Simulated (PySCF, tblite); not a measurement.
# CH₂BrCl: deprotonation, part 2 of 2

tblite 0.8.0 and PySCF 2.14.0. Atoms count from 0. Earlier steps stand in the parts before.

## 9. Optimising the geometry at PBE0-D3(BJ)/ma-def2-SVP

This step treats CHBrCl−, `Cl[CH-]Br`.

The job: settings as JSON, then the geometry in Å.

```
{"job": {"xc": "PBE0", "basis": "ma-def2-SVP", "d3": "d3bj", "grid": 1, "kind": "geom"}, "charge": -1, "multiplicity": 1}
Cl     0.398888     1.682833    -0.097531
C     -0.255391    -0.027106     0.068898
Br     1.329716    -1.279957    -0.017459
H     -0.695887    -0.191016    -0.944203
```

What it wrote:

```text
step   0  E = -3072.07590647  max force = 0.013835
step   1  E = -3072.07715004  max force = 0.002847
step   2  E = -3072.07724001  max force = 0.001073
step   3  E = -3072.07724355  max force = 0.000206
optimisation converged
```

Run time: 5.2 s. Hardware: 1 thread of AMD EPYC 9R14, shared host.

Along the way:

| step | energy from step 0 (eV) | largest force component (eV/Å) |
| --- | --- | --- |
| 0 | 0.0000 | 0.7114 |
| 1 | -0.0338 | 0.1464 |
| 2 | -0.0363 | 0.0552 |
| 3 | -0.0364 | 0.0106 |

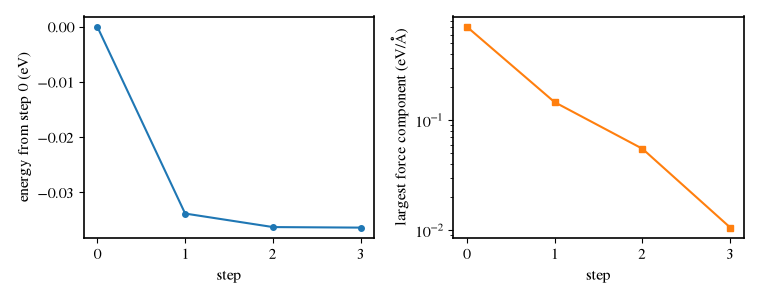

Energy and force, step by step.

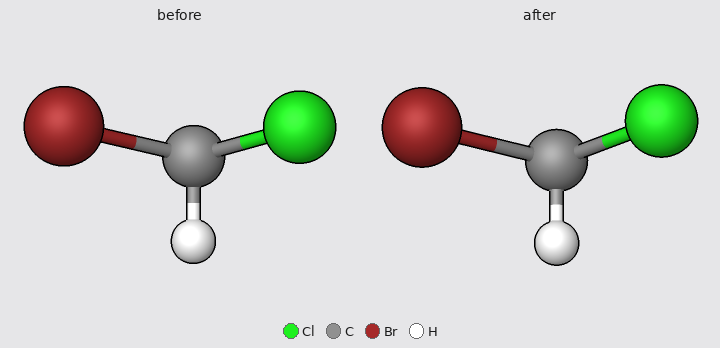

Before and after, at one scale.

Distances of close pairs at the start and the end, largest changes first:

| bond | before (Å) | after (Å) | change (Å) |
| --- | --- | --- | --- |
| C1–Br2 | 2.022 | 2.078 | +0.056 |
| Cl0–C1 | 1.838 | 1.890 | +0.051 |
| C1–H3 | 1.117 | 1.113 | -0.004 |

The final coordinates are the input of the step that follows.

| at the end point | value |
| --- | --- |
| point group (found at 0.08 Å tolerance) | C1 |
| rotational constants (GHz, main isotopes) | 28.070, 2.024, 1.903 |

## 10. Harmonic vibrations (CHBrCl−): PBE0-D3(BJ)/ma-def2-SVP

The job: settings as JSON, then the geometry in Å.

```
{"job": {"xc": "PBE0", "basis": "ma-def2-SVP", "d3": "d3bj", "grid": 2, "kind": "hessian"}, "charge": -1, "multiplicity": 1}
Cl     0.418033     1.698098    -0.015713
C     -0.334606    -0.033783     0.051178
Br     1.279526    -1.342167     0.001518
H     -0.593772    -0.128249    -1.026915
```

What it wrote:

```text
coarse grid: 21304 points
cycle   1  E = -3072.0531462182  dE = -1.163e+00  |g| = 2.501e-01  |ddm| = 2.044e+00
cycle   2  E = -3072.0636606218  dE = -1.051e-02  |g| = 2.201e-01  |ddm| = 8.774e-01
cycle   3  E = -3072.0761963459  dE = -1.254e-02  |g| = 6.293e-02  |ddm| = 3.551e-01
cycle   4  E = -3072.0770060890  dE = -8.097e-04  |g| = 2.803e-02  |ddm| = 1.132e-01
cycle   5  E = -3072.0772354312  dE = -2.293e-04  |g| = 4.828e-03  |ddm| = 3.944e-02
cycle   6  E = -3072.0772428012  dE = -7.370e-06  |g| = 1.516e-03  |ddm| = 1.149e-02
final grid: 41400 points
cycle   7  E = -3072.0772236769  dE =  1.289e-07  |g| = 1.878e-03  |ddm| = 5.197e-03
cycle   8  E = -3072.0772229598  dE =  7.171e-07  |g| = 2.563e-03  |ddm| = 6.057e-03
cycle   9  E = -3072.0772245281  dE = -1.568e-06  |g| = 3.112e-04  |ddm| = 3.363e-03
cycle  10  E = -3072.0772245570  dE = -2.891e-08  |g| = 4.320e-05  |ddm| = 4.515e-04
cycle  11  E = -3072.0772245577  dE = -6.353e-10  |g| = 9.292e-06  |ddm| = 8.337e-05
cycle  12  E = -3072.0772245578  dE = -1.055e-10  |g| = 3.810e-06  |ddm| = 6.551e-05
cycle  13  E = -3072.0772245578  dE =  3.183e-12  |g| = 3.378e-07  |ddm| = 9.462e-06
converged SCF energy = -3072.0772245578

mode    cm-1
  1     185.5
  2     425.7
  3     514.3
  4     976.2
  5    1162.2
  6    2978.9
ZPE 37.341  H(298)-E 50.256  G(298)-E -36.908 kJ/mol  S 292.35 J/(mol K)
```

It took 20 s on 1 thread of AMD EPYC 9R14, shared host; peak memory 0.93 GiB.

Zero-point energy 37.34 kJ/mol (xTB gave 36.84).

## 11. Single point (CHBrCl−): wB97X-D3(BJ)/ma-def2-TZVP

Geometry: PBE0-D3(BJ)/ma-def2-SVP.

The job: settings as JSON, then the geometry in Å.

```
{"job": {"kind": "sp", "xc": "wB97X", "basis": "ma-def2-TZVP", "d3": "d3bj", "grid": 2}, "charge": -1, "multiplicity": 1}
Cl     0.418033     1.698098    -0.015713
C     -0.334606    -0.033783     0.051178
Br     1.279526    -1.342167     0.001518
H     -0.593772    -0.128249    -1.026915
```

What it wrote:

```text
coarse grid: 21304 points
cycle   1  E = -3072.9756496054  dE = -1.205e+00  |g| = 3.816e-01  |ddm| = 1.590e+00
cycle   2  E = -3072.9979118089  dE = -2.226e-02  |g| = 2.894e-01  |ddm| = 6.145e-01
cycle   3  E = -3073.0162725304  dE = -1.836e-02  |g| = 6.470e-02  |ddm| = 2.498e-01
cycle   4  E = -3073.0175319411  dE = -1.259e-03  |g| = 2.020e-02  |ddm| = 7.599e-02
cycle   5  E = -3073.0178135174  dE = -2.816e-04  |g| = 8.343e-03  |ddm| = 4.784e-02
cycle   6  E = -3073.0179093537  dE = -9.584e-05  |g| = 3.412e-03  |ddm| = 3.587e-02
cycle   7  E = -3073.0179310876  dE = -2.173e-05  |g| = 1.428e-03  |ddm| = 1.962e-02
cycle   8  E = -3073.0179337938  dE = -2.706e-06  |g| = 5.799e-04  |ddm| = 6.340e-03
final grid: 41400 points
cycle   9  E = -3073.0179262588  dE = -3.209e-07  |g| = 3.580e-04  |ddm| = 1.608e-03
cycle  10  E = -3073.0179263689  dE = -1.101e-07  |g| = 2.624e-04  |ddm| = 8.960e-04
cycle  11  E = -3073.0179264033  dE = -3.440e-08  |g| = 1.193e-04  |ddm| = 3.724e-04
cycle  12  E = -3073.0179264347  dE = -3.137e-08  |g| = 7.061e-05  |ddm| = 7.060e-04
cycle  13  E = -3073.0179264384  dE = -3.759e-09  |g| = 1.000e-05  |ddm| = 2.686e-04
converged SCF energy = -3073.0179264384
```

It took 2.5 s on 1 thread of AMD EPYC 9R14, shared host; peak memory 0.52 GiB.

## 12. Single point (CH₂BrCl): wB97X-D3(BJ)/ma-def2-TZVP in water

Geometry: PBE0-D3(BJ)/ma-def2-SVP.

The job: settings as JSON, then the geometry in Å.

```
{"job": {"kind": "sp", "xc": "wB97X", "basis": "ma-def2-TZVP", "d3": "d3bj", "grid": 2, "solvent": "water"}, "charge": 0, "multiplicity": 1}
Cl     0.367220     1.674700    -0.056371
C     -0.156377    -0.010221    -0.005207
Br     1.301466    -1.272277     0.014775
H     -0.737271    -0.167500     0.909237
H     -0.755451    -0.216994    -0.897784
```

What it wrote:

```text
final grid: 46776 points
cycle   1  E = -3073.6361895514  dE = -6.972e-04  |g| = 1.460e-02  |ddm| = 9.176e-02
cycle   2  E = -3073.6362591398  dE = -6.959e-05  |g| = 1.013e-02  |ddm| = 3.345e-02
cycle   3  E = -3073.6362841031  dE = -2.496e-05  |g| = 2.774e-03  |ddm| = 9.309e-03
cycle   4  E = -3073.6362882064  dE = -4.103e-06  |g| = 6.687e-04  |ddm| = 7.753e-03
cycle   5  E = -3073.6362884660  dE = -2.596e-07  |g| = 1.409e-04  |ddm| = 2.150e-03
cycle   6  E = -3073.6362884743  dE = -8.334e-09  |g| = 4.382e-05  |ddm| = 2.493e-04
converged SCF energy = -3073.6362884743
```

Run time: 2 s. Hardware: 1 thread of AMD EPYC 9R14, shared host; peak memory 0.56 GiB.

## 13. Single point (CHBrCl−): wB97X-D3(BJ)/ma-def2-TZVP in water

Geometry: PBE0-D3(BJ)/ma-def2-SVP.

The job: settings as JSON, then the geometry in Å.

```
{"job": {"kind": "sp", "xc": "wB97X", "basis": "ma-def2-TZVP", "d3": "d3bj", "grid": 2, "solvent": "water"}, "charge": -1, "multiplicity": 1}
Cl     0.418033     1.698098    -0.015713
C     -0.334606    -0.033783     0.051178
Br     1.279526    -1.342167     0.001518
H     -0.593772    -0.128249    -1.026915
```

What it wrote:

```text
final grid: 41400 points
cycle   1  E = -3073.1057972225  dE = -1.375e-03  |g| = 2.624e-02  |ddm| = 1.960e-01
cycle   2  E = -3073.1059670019  dE = -1.698e-04  |g| = 1.994e-02  |ddm| = 6.673e-02
cycle   3  E = -3073.1060833095  dE = -1.163e-04  |g| = 4.416e-03  |ddm| = 1.955e-02
cycle   4  E = -3073.1060987274  dE = -1.542e-05  |g| = 2.025e-03  |ddm| = 1.558e-02
cycle   5  E = -3073.1061024550  dE = -3.728e-06  |g| = 7.034e-04  |ddm| = 7.539e-03
cycle   6  E = -3073.1061032948  dE = -8.398e-07  |g| = 3.463e-04  |ddm| = 2.978e-03
cycle   7  E = -3073.1061035411  dE = -2.463e-07  |g| = 1.059e-04  |ddm| = 2.105e-03
cycle   8  E = -3073.1061035573  dE = -1.616e-08  |g| = 3.801e-05  |ddm| = 5.659e-04
cycle   9  E = -3073.1061035592  dE = -1.905e-09  |g| = 1.035e-05  |ddm| = 2.580e-04
converged SCF energy = -3073.1061035592
```

It took 2.1 s on 1 thread of AMD EPYC 9R14, shared host; peak memory 0.53 GiB.

## 14. Single point (CH₂BrCl): wB97X-D3(BJ)/ma-def2-TZVP in dichloromethane

Geometry: PBE0-D3(BJ)/ma-def2-SVP.

The job: settings as JSON, then the geometry in Å.

```
{"job": {"kind": "sp", "xc": "wB97X", "basis": "ma-def2-TZVP", "d3": "d3bj", "grid": 2, "solvent": "dichloromethane"}, "charge": 0, "multiplicity": 1}
Cl     0.367220     1.674700    -0.056371
C     -0.156377    -0.010221    -0.005207
Br     1.301466    -1.272277     0.014775
H     -0.737271    -0.167500     0.909237
H     -0.755451    -0.216994    -0.897784
```

What it wrote:

```text
final grid: 46776 points
cycle   1  E = -3073.6353649789  dE = -5.043e-04  |g| = 1.270e-02  |ddm| = 7.909e-02
cycle   2  E = -3073.6354109467  dE = -4.597e-05  |g| = 9.200e-03  |ddm| = 2.729e-02
cycle   3  E = -3073.6354307860  dE = -1.984e-05  |g| = 2.193e-03  |ddm| = 7.754e-03
cycle   4  E = -3073.6354332327  dE = -2.447e-06  |g| = 5.795e-04  |ddm| = 5.759e-03
cycle   5  E = -3073.6354334238  dE = -1.911e-07  |g| = 1.190e-04  |ddm| = 1.813e-03
cycle   6  E = -3073.6354334298  dE = -6.067e-09  |g| = 3.598e-05  |ddm| = 2.124e-04
converged SCF energy = -3073.6354334298
```

It took 1.9 s on 1 thread of AMD EPYC 9R14, shared host; peak memory 0.56 GiB.

## 15. Single point (CHBrCl−): wB97X-D3(BJ)/ma-def2-TZVP in dichloromethane

Geometry: PBE0-D3(BJ)/ma-def2-SVP.

The job: settings as JSON, then the geometry in Å.

```
{"job": {"kind": "sp", "xc": "wB97X", "basis": "ma-def2-TZVP", "d3": "d3bj", "grid": 2, "solvent": "dichloromethane"}, "charge": -1, "multiplicity": 1}
Cl     0.418033     1.698098    -0.015713
C     -0.334606    -0.033783     0.051178
Br     1.279526    -1.342167     0.001518
H     -0.593772    -0.128249    -1.026915
```

What it wrote:

```text
final grid: 41400 points
cycle   1  E = -3073.0965690020  dE = -1.026e-03  |g| = 2.327e-02  |ddm| = 1.744e-01
cycle   2  E = -3073.0966867357  dE = -1.177e-04  |g| = 1.818e-02  |ddm| = 5.680e-02
cycle   3  E = -3073.0967809202  dE = -9.418e-05  |g| = 3.631e-03  |ddm| = 1.722e-02
cycle   4  E = -3073.0967904027  dE = -9.482e-06  |g| = 1.662e-03  |ddm| = 1.204e-02
cycle   5  E = -3073.0967928200  dE = -2.417e-06  |g| = 5.657e-04  |ddm| = 6.133e-03
cycle   6  E = -3073.0967933552  dE = -5.352e-07  |g| = 2.866e-04  |ddm| = 2.321e-03
cycle   7  E = -3073.0967935253  dE = -1.702e-07  |g| = 8.546e-05  |ddm| = 1.764e-03
cycle   8  E = -3073.0967935355  dE = -1.016e-08  |g| = 2.913e-05  |ddm| = 4.555e-04
cycle   9  E = -3073.0967935365  dE = -1.035e-09  |g| = 8.377e-06  |ddm| = 1.833e-04
converged SCF energy = -3073.0967935365
```

Wall time 2.1 s (1 thread of AMD EPYC 9R14, shared host); peak memory 0.53 GiB.

## 16. Deprotonation: wB97X-D3(BJ)/ma-def2-TZVP

This step combines the energies above: geometries from PBE0-D3(BJ)/ma-def2-SVP, zero-point and thermal terms from PBE0-D3(BJ)/ma-def2-SVP.

The job: settings as JSON, then the geometry in Å.

```
{"job": {"kind": "ac", "geom": {"xc": "PBE0", "basis": "ma-def2-SVP", "d3": "d3bj", "grid": 1}, "hess": 1, "level": {"xc": "wB97X", "basis": "ma-def2-TZVP", "d3": "d3bj", "solvents": ["water", "dichloromethane"]}}, "charge": 0, "multiplicity": 1}
Cl     0.367220     1.674700    -0.056371
C     -0.156377    -0.010221    -0.005207
Br     1.301466    -1.272277     0.014775
H     -0.737271    -0.167500     0.909237
H     -0.755451    -0.216994    -0.897784
```

Output (the driver's rows laid out field by field):

```text
deprotonation site by site, wB97X-D3(BJ)/ma-def2-TZVP // PBE0-D3(BJ)/ma-def2-SVP

row 1
  formula                 CHBrCl
  charge                  -1
  multiplicity            1
  smiles                  Cl[CH-]Br
  kept                    yes
  pieces                  1
  point_group             C1
  atom                    1
  element                 C
  electronic              1609.43
  enthalpy                1577.89
  free_energy             1543.85
  solution                water 1326.42, dichloromethane 1348.62
  share_gas               1.0
  share_solution          water 1.0, dichloromethane 1.0
```

Run time: 73 s. Hardware: 1 thread of AMD EPYC 9R14, shared host; peak memory 0.53 GiB.

Energy needed to remove a proton (kJ/mol, gas phase, 298 K for the thermal columns):

| site | product | electronic | enthalpy | free energy |
| --- | --- | --- | --- | --- |
| C1 | Cl[CH-]Br | 1609.4 | 1577.9 | 1543.8 |

Free energies in a continuum (kJ/mol, same sign; the bare proton is left unsolvated, so these are no solution acidities or basicities): dichloromethane: C1 1348.6; water: C1 1326.4.

## 17. Summary of results

This closing draws on all 2 parts.

| quantity | value |
| --- | --- |
| strongest single infrared mode (GFN2-xTB) | 1183 cm⁻¹, 153 km/mol |
| zero-point energy (GFN2-xTB) | 17.0 kcal/mol |
| point group | Cs |
| rotational constants (main isotopes) | 29.86, 2.11, 1.99 GHz |
| ΔH of deprotonation, C1 (wB97X-D3(BJ)/ma-def2-TZVP) | 1577.9 kJ/mol |

**Reading.** All 9 modes are real, so the xTB geometry is a minimum. The strongest single mode, at 1183 cm⁻¹, moves mainly H3 and H4. GFN2-xTB is a fitted tight-binding method: band positions and strengths are rough. Its intensities can rank the bands wrongly. Relaxing lowered the energy by 0.004 eV in 5 steps; the close pair that moved most is C1–Br2, from 1.939 to 1.928 Å (PBE0/ma-def2-SVP). Steps that list no spin-orbit terms leave them out, which matters at and beside the heavy atoms. The ΔH of deprotonation at C1 is 1577.9 kJ/mol at wB97X-D3(BJ)/ma-def2-TZVP; zero-point and thermal terms move it by -31.5 kJ/mol from the electronic value.
